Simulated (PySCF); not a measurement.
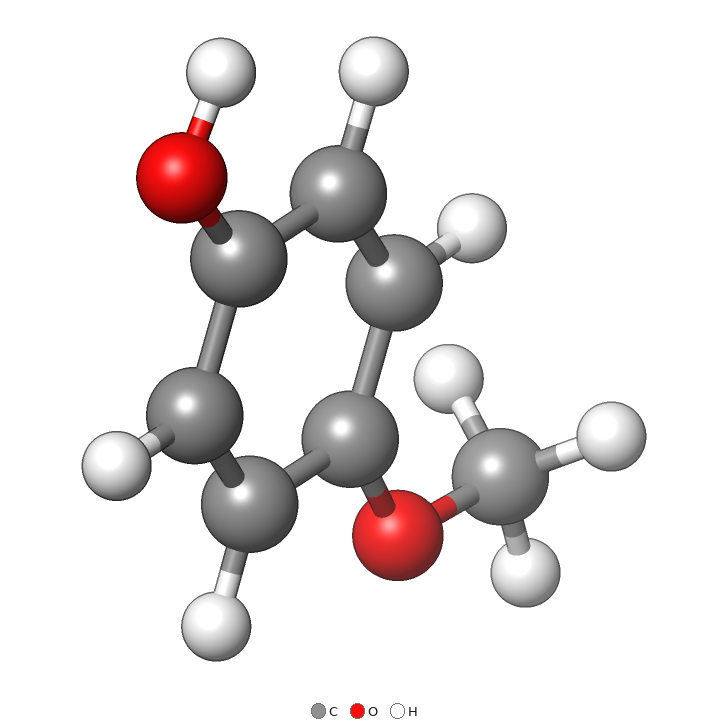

Computed geometry: PBE0-D3(BJ)/def2-SVP optimisation. No frequency run is at hand to confirm it as a minimum.

Draw it as a skeletal formula.

SMILES: COc1ccc(O)cc1

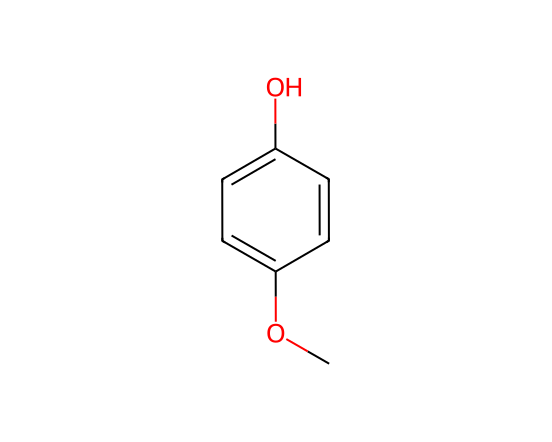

Timing: the PBE0-D3(BJ)/def2-SVP geometry optimisation behind this (17 atoms in its input) took 2.3 min of wall time on one thread (processor not recorded).
